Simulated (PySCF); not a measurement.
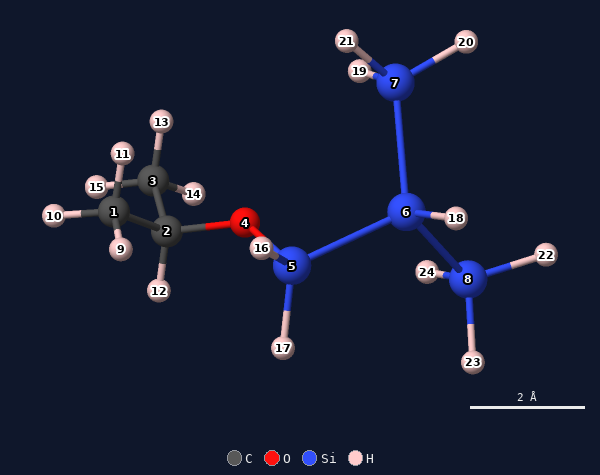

**Figure 1.** The structure as given in the input (ball-and-stick view, seen at a tilt; atoms are numbered from 1 in the order of the input). Bond lengths as drawn: C–C 1.52 to 1.53 Å, C–H 1.05 to 1.12 Å, C–O 1.43 Å, H–Si 1.44 to 1.48 Å, O–Si 1.62 Å and Si–Si 2.31 to 2.34 Å.

## Geometry relaxation of C3H16OSi4

System: C3H16OSi4.
Method: PBE0-D3(BJ)/def2-SVP geometry optimisation, gas phase (PySCF 2.14.0).

## Input
```
{"job": {"xc": "PBE0", "basis": "def2-SVP", "d3": "d3bj", "grid": 1, "shake": 0.01, "kind": "geom"}, "charge": 0, "multiplicity": 1}
C     -3.028790    -0.619950     0.225370
C     -2.023980     0.385780    -0.320010
C     -2.077410     1.708360     0.437750
O     -0.686730    -0.122030    -0.216160
Si    -0.034970    -1.441750    -0.886560
Si     2.095190    -0.915660    -0.166320
Si     2.132940    -0.155630     2.038730
Si     3.234280     0.526610    -1.617220
H     -3.035350    -1.503320    -0.346970
H     -4.046590    -0.162350     0.183100
H     -2.824620    -0.843130     1.263350
H     -2.220900     0.579280    -1.375650
H     -1.875200     1.540390     1.488250
H     -1.318340     2.390190     0.062330
H     -3.038930     2.164820     0.350930
H     -0.666220    -2.662800    -0.390320
H     -0.297650    -1.452070    -2.328200
H      2.841470    -2.196330    -0.198900
H      1.646800     1.223940     2.130360
H      3.431640    -0.149700     2.658190
H      1.254050    -0.928950     2.937090
H      4.649530     0.661290    -1.307810
H      3.176270     0.114000    -3.039200
H      2.649210     1.878600    -1.587930
```

The first line tells a small driver script what to run in PySCF; the rest is the geometry in Å.

Hardware: 1 CPU thread, shared host.

Launch command:
```bash
OMP_NUM_THREADS=1 python <driver script> task.json out
```

## The program's output
```
step   0  E = -1355.94565244  max force = 0.042493
step   1  E = -1355.96135202  max force = 0.007061
step   2  E = -1355.96205217  max force = 0.004230
step   3  E = -1355.96245774  max force = 0.000923
step   4  E = -1355.96258671  max force = 0.001364
step   5  E = -1355.96271325  max force = 0.001376
step   6  E = -1355.96274779  max force = 0.000938
step   7  E = -1355.96278371  max force = 0.000730
step   8  E = -1355.96281525  max force = 0.001303
step   9  E = -1355.96285176  max force = 0.001272
step  10  E = -1355.96287304  max force = 0.000631
step  11  E = -1355.96288468  max force = 0.000249
optimisation converged
```

## Trajectory as extended XYZ (Å, eV, eV/Å), 4 of the 12 frames kept, from step=0 to step=11
```
24
Properties=species:S:1:pos:R:3:forces:R:3 step=0 energy=-36897.16057
C    -3.0288   -0.6200    0.2254   -0.6134   2.1851   0.1075
C    -2.0240    0.3858   -0.3200    0.4647  -0.0328   0.8627
C    -2.0774    1.7084    0.4377    0.7854  -0.8831  -0.4111
O    -0.6867   -0.1220   -0.2162   -1.5611   1.8774   0.8445
Si   -0.0350   -1.4418   -0.8866    0.5552  -0.3585  -0.2621
Si    2.0952   -0.9157   -0.1663    0.4944  -0.4841  -0.2182
Si    2.1329   -0.1556    2.0387   -0.9279   0.0344  -0.2672
Si    3.2343    0.5266   -1.6172   -0.5205  -0.0057  -0.2181
H    -3.0354   -1.5033   -0.3470   -0.0529  -1.6021  -0.8981
H    -4.0466   -0.1623    0.1831    0.4010  -0.3152  -0.0354
H    -2.8246   -0.8431    1.2633    0.2401  -0.2061   0.6151
H    -2.2209    0.5793   -1.3757   -0.1834   0.0271  -0.5144
H    -1.8752    1.5404    1.4883    0.1324  -0.1415   0.6218
H    -1.3183    2.3902    0.0623    0.2708   0.2723  -0.1944
H    -3.0389    2.1648    0.3509   -1.0526   0.5043  -0.1677
H    -0.6662   -2.6628   -0.3903   -0.0504  -0.7319   0.3599
H    -0.2977   -1.4521   -2.3282    0.1134  -0.0303  -0.7526
H     2.8415   -2.1963   -0.1989    0.4183  -0.2833   0.0456
H     1.6468    1.2239    2.1304   -0.2140   0.5863  -0.1395
H     3.4316   -0.1497    2.6582    1.1730  -0.1239   0.2545
H     1.2541   -0.9290    2.9371   -0.2690  -0.3821   0.0894
H     4.6495    0.6613   -1.3078    0.7590  -0.0125   0.3669
H     3.1763    0.1140   -3.0392   -0.1306  -0.2917  -0.2254
H     2.6492    1.8786   -1.5879   -0.2322   0.3980   0.1361
24
Properties=species:S:1:pos:R:3:forces:R:3 step=4 energy=-36897.62138
C    -3.0542   -0.5787    0.2241    0.0482   0.0083   0.0341
C    -2.0437    0.4451   -0.2638   -0.0312   0.0235  -0.0079
C    -2.1498    1.7661    0.4710    0.0229  -0.0113  -0.0194
O    -0.7169   -0.0250   -0.0961   -0.0046  -0.0023   0.0562
Si   -0.0077   -1.3527   -0.8162    0.0492  -0.0701  -0.0424
Si    2.2302   -1.0636   -0.2087   -0.0026   0.0477  -0.0016
Si    2.1229   -0.1881    1.9645    0.0146  -0.0272  -0.0115
Si    3.2635    0.4835   -1.6343    0.0224  -0.0317   0.0119
H    -2.9813   -1.5169   -0.3460   -0.0125  -0.0289  -0.0267
H    -4.0811   -0.1985    0.1178   -0.0010  -0.0009  -0.0008
H    -2.8735   -0.8136    1.2851   -0.0181   0.0195   0.0016
H    -2.2190    0.6265   -1.3432    0.0042  -0.0003  -0.0153
H    -1.9866    1.6141    1.5492   -0.0030   0.0036  -0.0025
H    -1.3850    2.4657    0.1039   -0.0017  -0.0024   0.0088
H    -3.1409    2.2194    0.3235   -0.0114   0.0066   0.0100
H    -0.5440   -2.6490   -0.2857   -0.0161   0.0123  -0.0037
H    -0.2495   -1.3425   -2.2974   -0.0162   0.0149   0.0104
H     2.9886   -2.3567   -0.2305   -0.0211  -0.0038  -0.0011
H     1.5936    1.2078    1.9131    0.0025  -0.0112  -0.0006
H     3.4832   -0.1686    2.5894   -0.0121   0.0136   0.0059
H     1.2227   -1.0302    2.8119    0.0019   0.0185   0.0069
H     4.7052    0.6459   -1.2676   -0.0096   0.0170  -0.0138
H     3.1769    0.0166   -3.0535    0.0100   0.0200  -0.0007
H     2.5850    1.8114   -1.5194   -0.0146  -0.0155   0.0020
24
Properties=species:S:1:pos:R:3:forces:R:3 step=7 energy=-36897.62674
C    -3.0560   -0.5515    0.2428   -0.0208   0.0030  -0.0058
C    -1.9938    0.4151   -0.2495    0.0182   0.0038  -0.0158
C    -2.0545    1.7576    0.4500   -0.0045   0.0043   0.0046
O    -0.6937   -0.1112   -0.0391   -0.0113  -0.0231   0.0174
Si    0.0032   -1.4190   -0.8127   -0.0061   0.0375  -0.0019
Si    2.2414   -1.0987   -0.2216   -0.0050  -0.0238   0.0113
Si    2.1069   -0.2151    1.9479    0.0013   0.0101   0.0025
Si    3.1723    0.5325   -1.6204   -0.0157   0.0129  -0.0114
H    -3.0039   -1.5134   -0.2917    0.0076   0.0054   0.0097
H    -4.0637   -0.1373    0.0876    0.0014  -0.0010  -0.0010
H    -2.9224   -0.7477    1.3180    0.0066  -0.0075   0.0001
H    -2.1367    0.5755   -1.3377   -0.0046  -0.0033   0.0036
H    -1.9186    1.6254    1.5345    0.0023  -0.0013   0.0004
H    -1.2521    2.4135    0.0833   -0.0008   0.0017  -0.0035
H    -3.0219    2.2517    0.2753    0.0023  -0.0031  -0.0018
H    -0.5345   -2.7286   -0.3200    0.0047  -0.0043   0.0003
H    -0.2723   -1.3477   -2.2860    0.0033  -0.0013  -0.0033
H     3.0284   -2.3727   -0.2590    0.0106   0.0053  -0.0035
H     1.5315    1.1603    1.8681    0.0015   0.0039   0.0027
H     3.4622   -0.1283    2.5769    0.0051  -0.0083  -0.0042
H     1.2349   -1.0646    2.8159   -0.0017  -0.0052  -0.0038
H     4.5895    0.8320   -1.2492    0.0012   0.0000   0.0093
H     3.1310    0.1106   -3.0550    0.0021  -0.0103   0.0013
H     2.3610    1.7799   -1.4670    0.0023   0.0049  -0.0069
24
Properties=species:S:1:pos:R:3:forces:R:3 step=11 energy=-36897.62948
C    -3.0739   -0.5526    0.3282    0.0079  -0.0038   0.0027
C    -2.0048    0.3714   -0.2282   -0.0105  -0.0008   0.0082
C    -2.0464    1.7559    0.3856    0.0016  -0.0007  -0.0036
O    -0.7128   -0.1622    0.0122    0.0064   0.0031  -0.0091
Si    0.0123   -1.4151   -0.8232   -0.0015  -0.0060   0.0072
Si    2.2504   -1.0784   -0.2436    0.0047   0.0128  -0.0025
Si    2.1573   -0.2674    1.9549    0.0018  -0.0062  -0.0004
Si    3.1137    0.6052   -1.6251    0.0065  -0.0048   0.0051
H    -3.0208   -1.5489   -0.1379   -0.0030  -0.0007  -0.0026
H    -4.0801   -0.1469    0.1440   -0.0006   0.0006   0.0022
H    -2.9393   -0.6768    1.4140   -0.0015   0.0025   0.0004
H    -2.1528    0.4653   -1.3234    0.0021  -0.0018  -0.0010
H    -1.8959    1.6914    1.4743    0.0002   0.0001   0.0002
H    -1.2457    2.3820   -0.0335   -0.0006  -0.0003   0.0007
H    -3.0132    2.2444    0.1928   -0.0011   0.0002   0.0021
H    -0.4974   -2.7587   -0.3960   -0.0008   0.0001  -0.0006
H    -0.2701   -1.2743   -2.2905   -0.0002   0.0010   0.0013
H     3.0734   -2.3267   -0.3368   -0.0064  -0.0036  -0.0058
H     1.5881    1.1130    1.9427    0.0000   0.0001  -0.0032
H     3.5292   -0.2156    2.5513   -0.0021   0.0030   0.0027
H     1.3013   -1.1477    2.8079    0.0000   0.0030   0.0008
H     4.5019    0.9866   -1.2192   -0.0018   0.0027  -0.0025
H     3.1331    0.1671   -3.0554    0.0016   0.0012  -0.0007
H     2.2309    1.8070   -1.5039   -0.0028  -0.0019  -0.0016
```

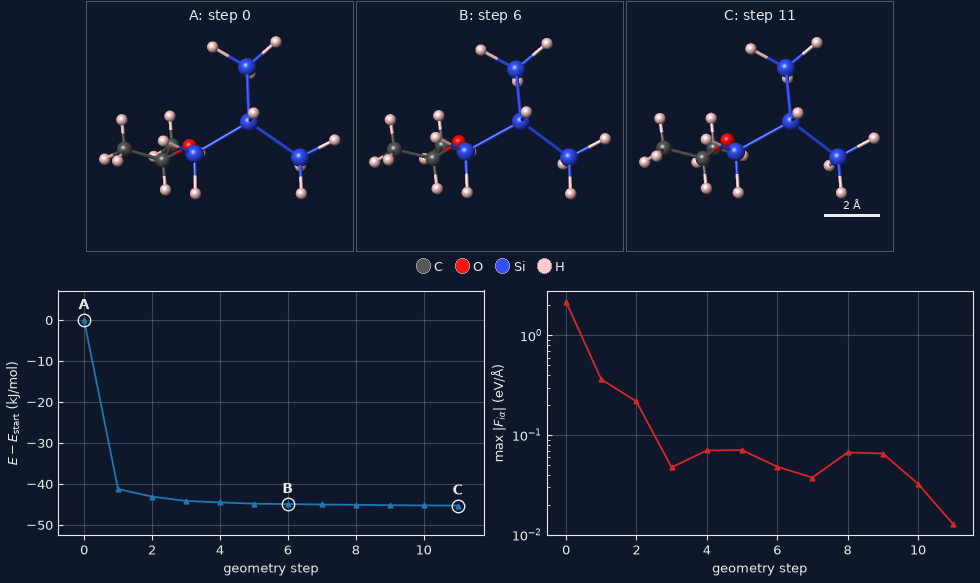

**Figure 2.** Frames of the relaxation (ball-and-stick view, seen at a tilt) above the curves, on which the letters mark them (steps are counted from 0).

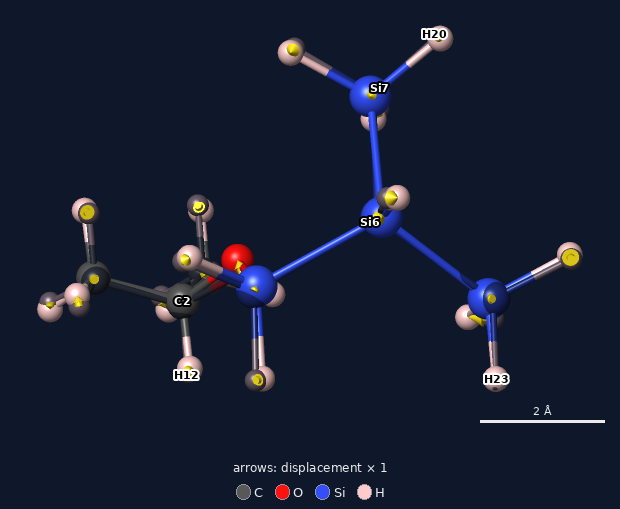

**Figure 3.** Start (faint) and end (solid) with the displacements as yellow arrows, at true length (ball-and-stick view, seen at a tilt). The two geometries are laid on each other by the best rigid fit. The largest move after the best rigid fit is that of H24, 0.41 Å. Largest moves by element: H 0.41 Å, Si 0.24 Å, O 0.22 Å, C 0.12 Å. Distances before and after: Si7–H20 1.439 → 1.497 Å, O4–Si5 1.617 → 1.671 Å, C1–H9 1.053 → 1.101 Å, Si8–H22 1.455 → 1.496 Å. Among the angles that change: Si5–Si6–Si7 112.6° → 104.1°, Si5–Si6–H18 105.1° → 113.0°, O4–Si5–Si6 93.2° → 100.6°. Over 11 geometry steps the energy falls by 45.2 kJ/mol. Largest force component: 2.2 eV/Å at the start, 0.013 eV/Å at the end. (Atoms are counted from 1 in the order of the input.)

## Summary

```csv
quantity,value
outcome,converged
total energy,−1355.962885 hartree
dipole moment,1.46 D
point group,C1
wall time,5.6 min
peak memory,0.92 GiB
```

Hardware: one thread of Arm Neoverse V1. The machine was shared with other jobs.
